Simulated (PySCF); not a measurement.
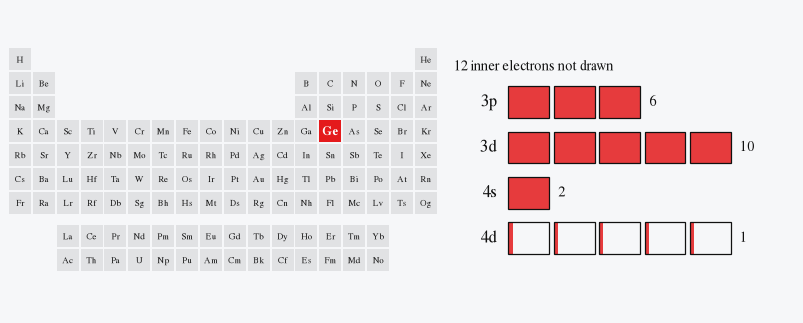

**Figure 1.** Left, the place of germanium in the periodic table; right, the outer shells of the nominal configuration: a box for each of the 2l + 1 orbitals, shaded by the share of the shell that is filled, with the electron count at the right.

## Atomic calculation, with input and output: Ge⁺

System: Ge⁺, configuration 1s2 2s2 2p6 3s2 3p6 3d10 4s2 4d1, multiplicity 2.
Method: unrestricted CCSD(T), aug-cc-pVQZ-DK, spin-free X2C-1e, Gaussian nucleus (PySCF).

Input:
```python
from pyscf import gto, scf, dft, mp, cc
import basis_set_exchange as bse
mol = gto.M(atom="Ge 0 0 0", charge=1, spin=1, symmetry="D2h",
            basis=gto.basis.parse(bse.get_basis("aug-cc-pVQZ-DK", elements=["Ge"], fmt="nwchem")),
            nucmod="G")
mf = scf.UHF(mol).sfx2c1e()
mf.irrep_nelec = {'Ag': (6, 6), 'B1g': (2, 1), 'B2g': (1, 1), 'B3g': (1, 1), 'B1u': (2, 2), 'B2u': (2, 2), 'B3u': (2, 2)}
mf.kernel()
mycc = cc.CCSD(mf, frozen=14).run()
mycc.ccsd_t()
```

The script is an equivalent of what the driver set up; the driver started from orbitals of its own, so the log can be shorter than this script's would be, and it computed the properties (radii, ⟨L²⟩, response) afterwards. It held the occupations shell by shell, which the script's counts by irreducible representation don't always enforce.

Hardware: 1 CPU thread, shared host.

The program's output (extracts):
```
CC2 = 0
CCSD nocc = (np.int64(2), np.int64(1)), nmo = (79, 79)
frozen orbitals [[0, 1, 2, 3, 4, 5, 6, 7, 8, 9, 10, 11, 12, 13], [0, 1, 2, 3, 4, 5, 6, 7, 8, 9, 10, 11, 12, 13]]
max_cycle = 100
direct = 0
conv_tol = 1e-08
conv_tol_normt = 1e-06
diis_space = 8
diis_start_cycle = 0
Init t2, MP2 energy = -0.0433794615453657
Init E_corr(UCCSD) = -0.0433794615635269
cycle = 1  E_corr(UCCSD) = -0.0530935542401828  dE = -0.00971409268  norm(t1,t2) = 0.0898024
cycle = 2  E_corr(UCCSD) = -0.0582120485450524  dE = -0.0051184943  norm(t1,t2) = 0.0752724
cycle = 3  E_corr(UCCSD) = -0.0694452022606626  dE = -0.0112331537  norm(t1,t2) = 0.0698311
cycle = 4  E_corr(UCCSD) = -0.0884235295826528  dE = -0.0189783273  norm(t1,t2) = 0.0559684
cycle = 5  E_corr(UCCSD) = -0.0845233064301807  dE = 0.00390022315  norm(t1,t2) = 0.0118354
cycle = 6  E_corr(UCCSD) = -0.0893544086797655  dE = -0.00483110225  norm(t1,t2) = 0.014769
cycle = 7  E_corr(UCCSD) = -0.0874143838798063  dE = 0.0019400248  norm(t1,t2) = 0.00440614
cycle = 8  E_corr(UCCSD) = -0.0882823603727636  dE = -0.000867976493  norm(t1,t2) = 0.00340053
cycle = 9  E_corr(UCCSD) = -0.0883069318728425  dE = -2.45715001e-05  norm(t1,t2) = 0.000160224
cycle = 10  E_corr(UCCSD) = -0.0882829866176236  dE = 2.39452552e-05  norm(t1,t2) = 4.58134e-05
cycle = 11  E_corr(UCCSD) = -0.088297078705851  dE = -1.40920882e-05  norm(t1,t2) = 6.06981e-05
cycle = 12  E_corr(UCCSD) = -0.0882978066422696  dE = -7.27936419e-07  norm(t1,t2) = 3.39087e-06
cycle = 13  E_corr(UCCSD) = -0.0882978595189278  dE = -5.28766582e-08  norm(t1,t2) = 5.83024e-07
cycle = 14  E_corr(UCCSD) = -0.088297873398609  dE = -1.38796812e-08  norm(t1,t2) = 4.21826e-07
cycle = 15  E_corr(UCCSD) = -0.0882978753273659  dE = -1.92875685e-09  norm(t1,t2) = 7.90091e-08
UCCSD converged
E(UCCSD) = -2096.542587058055  E_corr = -0.08829787532736588
UCCSD(T) correction = -0.0198761590647213
```

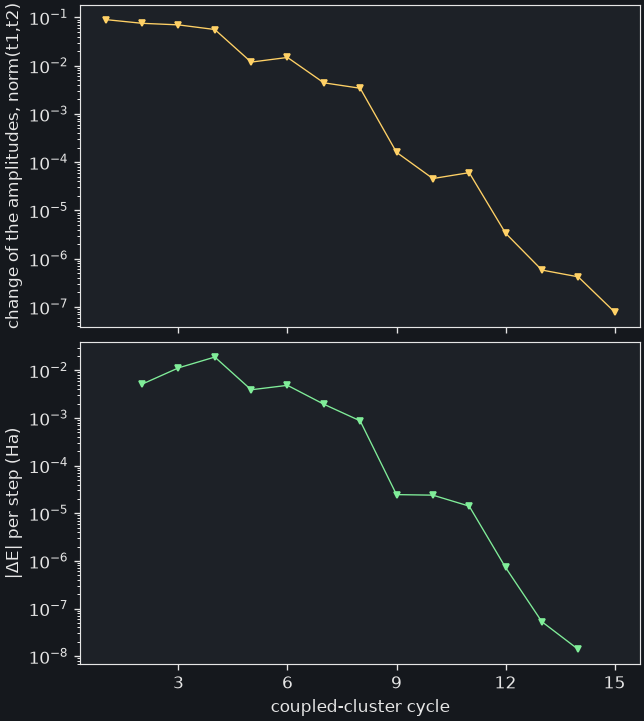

**Figure 2.** Convergence: change of the amplitudes, norm(t1,t2) and change of the energy from step to step (the smallest changes aren't drawn) against the coupled-cluster cycle. The residual falls almost steadily, with no more than small rises or pauses. It goes from 0.090 to 7.9×10⁻⁸ in 15 steps.

Results in brief:

- outcome: converged
- total energy: −2096.5625 hartree
- CCSD correlation: −0.088298 hartree
- (T) correction: −0.019876 hartree
- CCSD energy: −2096.5426 hartree
- T1 diagnostic: 0.106
- CPU time: 12 s (integrals apart)

Notes:

This is not the ground configuration of the species. Caveats: T1 above 0.03; largest double amplitude above 0.15.
